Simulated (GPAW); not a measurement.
**Atomisation calculation, with input and output: GeBH4F**

The run: atomisation calculation of GeBH4F, SMILES [BH2][GeH2][F]. Method and program: PBE/plane waves, RKS, scalar-relativistic datasets (GPAW 26.7.0).

The geometry comes from this level: GFN2-xTB.

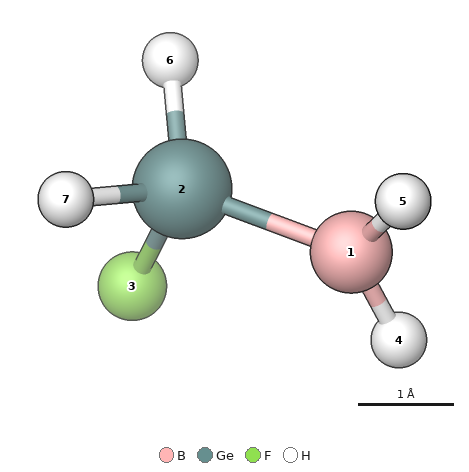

*The structure as given in the input (ball-and-stick view, seen at a tilt; atoms are numbered from 1 in the order of the input). Sticks mark near contacts.*

## Input (mol_atomise.py)
```python
from ase import Atoms
from ase.io import read
from gpaw import GPAW, PW

# Geometry
atoms = read('mol.xyz')
atoms.center(vacuum=4.5)

# DFT calculator
calc = GPAW(mode=PW(400), maxiter=100, xc='PBE', symmetry='off', txt='-')
atoms.calc = calc

e = atoms.get_potential_energy()
e_mol = {'PBE': e}

# Free atoms in the same box, Hund's rule
e_atom = {}
for symbol in sorted(set(atoms.symbols)):
    atom = Atoms(symbol, cell=atoms.cell, pbc=atoms.pbc)
    atom.center()
    atom.calc = GPAW(mode=PW(400),
                     hund=True,
                     symmetry='off',
                     maxiter=150,
                     xc='PBE',
                     txt=f'{symbol}_atom.txt')
    e = atom.get_potential_energy()
    e_atom[symbol] = {'PBE': e}

atomisation = {xc: sum(e_atom[x][xc] for x in atoms.symbols) - e_mol[xc] for xc in e_mol}
for xc, de in atomisation.items():
    print(f'{xc:32} {de:9.3f} eV')
```

## File mol.xyz
```
7

B     -1.005080     0.254210    -0.751900
Ge     0.603730     0.000010     0.420990
F      0.712930    -1.713090     0.845940
H     -1.671870    -0.653590    -1.046640
H     -1.283020     1.313540    -1.146960
H      0.647440     0.596400     1.809030
H      1.995870     0.202530    -0.130470
```

Launched with:
```bash
python3 -u mol_atomise.py | tee mol_atomise.out
```

## The program's output
```
__  _  _
 | _ |_)|_||  |
 |__||  | ||/\| - 26.7.0

units:  Angstrom and eV
cores:  1
OpenMP: False

Versions:
  Python: 3.12.14
  ASE:    3.29.0
  Numpy:  2.5.5
  Scipy:  1.18.1
  Libxc:  7.0.0

Input parameters:
  mode=PW(ecut=400.0),
  maxiter=100,
  symmetry=Symmetry(point_group=False, time_reversal=False),
  xc=XC(name='PBE')

Diagonalizing LCAO Hamiltonian
Converting LCAO to pw mode
        .------------------------------.
       /|                              |
      / |                              |
     /  |                              |
    /   |                              |
   /    |                              |
  /     |                              |
 *      |                              |
 |      |                              |
 |      |             H                |
 |      |                              |
 |      |           FGe  H             |
 |      |        B                     |
 |      |      H                       |
 |      |                              |
 |      .------------------------------.
 |     /                              /
 |    /                              /
 |   /                              /
 |  /                              /
 | /                              /
 |/                              /
 *------------------------------*

Atoms  # Å, Bohr magnetons
|   | symbol |        x |        y |        z |    initial magnetic moments |
|---|--------|----------|----------|----------|-----------------------------|
| 0 |      B | 5.166790 | 6.467300 | 4.895060 | ( 0.0000,  0.0000,  0.0000) |
| 1 |     Ge | 6.775600 | 6.213100 | 6.067950 | ( 0.0000,  0.0000,  0.0000) |
| 2 |      F | 6.884800 | 4.500000 | 6.492900 | ( 0.0000,  0.0000,  0.0000) |
| 3 |      H | 4.500000 | 5.559500 | 4.600320 | ( 0.0000,  0.0000,  0.0000) |
| 4 |      H | 4.888850 | 7.526630 | 4.500000 | ( 0.0000,  0.0000,  0.0000) |
| 5 |      H | 6.819310 | 6.809490 | 7.455990 | ( 0.0000,  0.0000,  0.0000) |
| 6 |      H | 8.167740 | 6.415620 | 5.516490 | ( 0.0000,  0.0000,  0.0000) |

Unit cell  # Å
| periodic |         x |         y |         z |   lengths |    angles |
|----------|-----------|-----------|-----------|-----------|-----------|
|       no | 12.667740 |  0.000000 |  0.000000 | 12.667740 | 90.000000 |
|       no |  0.000000 | 12.026630 |  0.000000 | 12.026630 | 90.000000 |
|       no |  0.000000 |  0.000000 | 11.955990 | 11.955990 | 90.000000 |

Number of symmetries: 1
Symmetry operations  # r_c * U_cc + t_c -> r_c
|   | kind |            matrix            |
|---|------|------------------------------|
| 0 |  E   |  1, 0, 0,  0, 1, 0,  0, 0, 1 |

BZ-sampling:
  Number of BZ points: 1
  Number of IBZ points: 1

  Monkhorst-Pack size: [1, 1, 1]
  Monkhorst-Pack shift: [0, 0, 0]

K-points  # in reciprocal-cell coordinates
|   |                                coordinates |     weight |
|---|--------------------------------------------|------------|
| 0 | (  0.00000000,   0.00000000,   0.00000000) | 1.00000000 |

Plane wave coefficients: 16573
Cutoff: 400.0 eV

Spin-components: 1 (collinear spins)
Bands:           15
Projectors:      27
Spin-degeneracy: 2
Datatype:        float64

  Storage: CPU
  Wave functions: 3_977_520 bytes (3_977_520 per core)
  Projectors: 9_015_712 bytes (9_015_712 per core)

Parallelization:
  kpt:    1
  domain: 1
  band:   1

Density:
  Valence electrons: 18.0
  Components: 1
  Grid points: [60 56 56]
  Charge: 0.0  # |e|

Potential:
  Grid points: [60 56 56]

species:
  B:
    name:    Boron
    Z:       5.0
    valence: 3
    core:    2
    charge:  0.0  # [|e|]
    file:    B.PBE.gz
    compensation charges:
      type: gauss
      rc: 0.20  # [Å]
      lmax: 2
    cutoffs:
      filter: 1.14  # [Å]
      core: 1.38  # [Å]
    projectors
    | kind |    occ | energy [eV] | rcut [Å] |
    |------|--------|-------------|----------|
    |   2s |  2.000 |      -9.443 |    0.635 |
    |   2p |  1.000 |      -3.606 |    0.635 |
    |    s |        |      17.768 |    0.635 |
    |    p |        |      23.605 |    0.635 |
    |    d |        |       0.000 |    0.635 |

    Using partial waves for B as LCAO basis

  Ge:
    name:    Germanium
    Z:       32.0
    valence: 4
    core:    28
    charge:  0.0  # [|e|]
    file:    Ge.PBE.gz
    compensation charges:
      type: gauss
      rc: 0.32  # [Å]
      lmax: 2
    cutoffs:
      filter: 1.77  # [Å]
      core: 3.42  # [Å]
    projectors
    | kind |    occ | energy [eV] | rcut [Å] |
    |------|--------|-------------|----------|
    |   4s |  2.000 |     -11.726 |    1.005 |
    |   4p |  2.000 |      -3.896 |    1.005 |
    |    s |        |      15.485 |    1.005 |
    |    p |        |      23.315 |    1.005 |
    |    d |        |       0.000 |    1.005 |

    Using partial waves for Ge as LCAO basis

  F:
    name:    Fluorine
    Z:       9.0
    valence: 7
    core:    2
    charge:  0.0  # [|e|]
    file:    F.PBE.gz
    compensation charges:
      type: gauss
      rc: 0.20  # [Å]
      lmax: 2
    cutoffs:
      filter: 1.14  # [Å]
      core: 0.74  # [Å]
    projectors
    | kind |    occ | energy [eV] | rcut [Å] |
    |------|--------|-------------|----------|
    |   2s |  2.000 |     -29.898 |    0.635 |
    |   2p |  5.000 |     -11.110 |    0.635 |
    |    s |        |      -2.687 |    0.635 |
    |    p |        |      16.102 |    0.635 |
    |    d |        |       0.000 |    0.635 |

    Using partial waves for F as LCAO basis

  H:
    name:    Hydrogen
    Z:       1.0
    valence: 1
    core:    0
    charge:  0.0  # [|e|]
    file:    H.PBE.gz
    compensation charges:
      type: gauss
      rc: 0.15  # [Å]
      lmax: 2
    cutoffs:
      filter: 0.85  # [Å]
      core: 0.53  # [Å]
    projectors
    | kind |    occ | energy [eV] | rcut [Å] |
    |------|--------|-------------|----------|
    |   1s |  1.000 |      -6.494 |    0.476 |
    |    s |        |      20.717 |    0.476 |
    |    p |        |       0.000 |    0.476 |

    Using partial waves for H as LCAO basis

Reference energy: -60531.168854  # eV

eigensolver:
  PPCG
  Converge bands: occupied
  niter=2

density mixing:
  MSR1-Mixer
  Pratt-step length: 0.05
  Maximum mixing coefficient: 0.75
  Old densities: 10
  SVD Regularization: 0.005
  Good broyden scale: 1.0
  Trust region scale: 1.0
  Backstep threshold: 4.0
  History deletion threshold: 6.0
  Fourier metric: weight=20.0, sigma=0.015

occupation numbers:
  # Zero width

poisson solver:
  ecut: 3200.0  # eV

xc functional:
  name: PBE with 2 nearest neighbor stencil

Initialization done in: 8.168 s

convergence criteria:
- Maximum [total energy] change in last 3 cyles: 0.0005 eV / valence electron
- Maximum integral of absolute [dens]ity change: 0.0001 electrons / valence electron
- Maximum integral of absolute [eigenst]ate change: 4e-08 eV^2 / valence electron
maximum number of iterations: 100

SCF iterations
|iter     |     time |      energy | eigst |  dens |
|---------|----------|-------------|-------|-------|
|iter:   1| 00:00:09 |  -28.817238 | +0.33 |       |
|iter:   2| 00:00:13 |  -28.494314 | -1.30 | -0.63 |
|iter:   3| 00:00:17 |  -26.516518 | -1.04 | -0.67 |
|iter:   4| 00:00:20 |  -26.422632 | -1.88 | -1.26 |
|iter:   5| 00:00:24 |  -26.422514 | -3.27 | -1.93 |
|iter:   6| 00:00:29 |  -26.423027c| -4.08 | -2.31 |
|iter:   7| 00:00:33 |  -26.423095c| -4.91 | -2.71 |
|iter:   8| 00:00:38 |  -26.423104c| -5.92 | -3.15 |
|iter:   9| 00:00:41 |  -26.423104c| -7.21 | -4.00c|
|iter:  10| 00:00:45 |  -26.423104c| -7.57c| -4.53c|

Converged in 10 steps
SCF loop duration: 36.425 s (3.642 s/step)
Energy contributions relative to reference atoms: (reference = -60531.168854)

Energy contributions:
  Kinetic:          39.033396
  Coulomb:         -38.152207
  Zero:              0.248709
  External:          0.000000
  Xc:              -27.553003
  Entropy:           0.000000
  Spinorbit:         0.000000
  ----------------------------
  Free energy:     -26.423104
  Extrapolated:    -26.423104

dipole moment: (-0.171314, 0.514089, -0.224393)  # |e|*Ang

Fermi level: -5.454
Eigenvalues  # (at kpt = [0.000, 0.000, 0.000])
| band index |      eig [eV] | occ [0-2] |
|------------|---------------|-----------|
|          0 |       -27.737 |     2.000 |
|          1 |       -14.430 |     2.000 |
|          2 |       -12.270 |     2.000 |
|          3 |        -9.649 |     2.000 |
|          4 |        -9.244 |     2.000 |
|          5 |        -8.907 |     2.000 |
|          6 |        -8.743 |     2.000 |
|          7 |        -7.505 |     2.000 |
|          8 |        -7.195 |     2.000 |
|          9 |        -3.713 |     0.000 |
|         10 |        -0.861 |     0.000 |
|         11 |        -0.350 |     0.000 |
|         12 |         0.131 |     0.000 |
|         13 |         0.576 |     0.000 |
|         14 |         0.712 |     0.000 |

Gap: 3.482 eV
Transition (v -> c):
  (s=0, k=0, n=8, [0.00, 0.00, 0.00]) -> (s=0, k=0, n=9, [0.00, 0.00, 0.00])
No difference between direct/indirect transitions
vacuum-level: 0.262  # V
PBE                                 21.283 eV
```

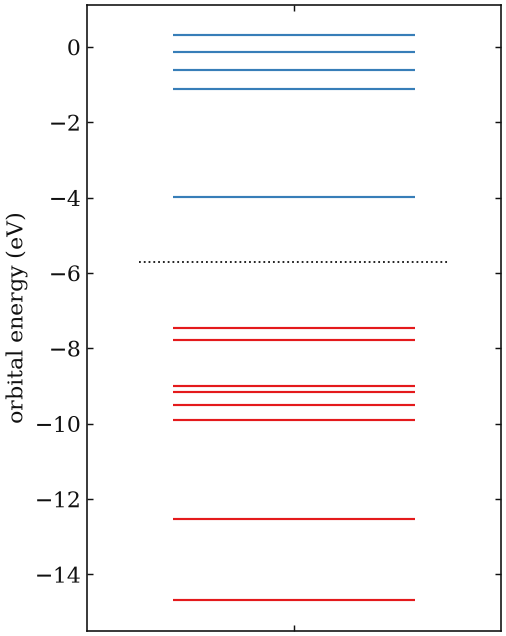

*Orbital energies near the frontier; the dotted line parts filled from empty levels, and levels within 0.02 eV of each other stand side by side.*

Highest filled −7.46 eV, lowest empty −3.97 eV, 3.49 eV apart.

## Key numbers

```csv
quantity,value
outcome,converged
energy relative to the program's reference atoms,−26.4231 eV
atomisation energy,21.283 eV
HOMO,−7.46 eV
LUMO,−3.97 eV
dipole moment,2.82 D
hardware,"1 thread of AMD EPYC (Zen 3), 189 GiB of memory available, shared host"
wall time,3.2 min
peak memory,1 GiB
```
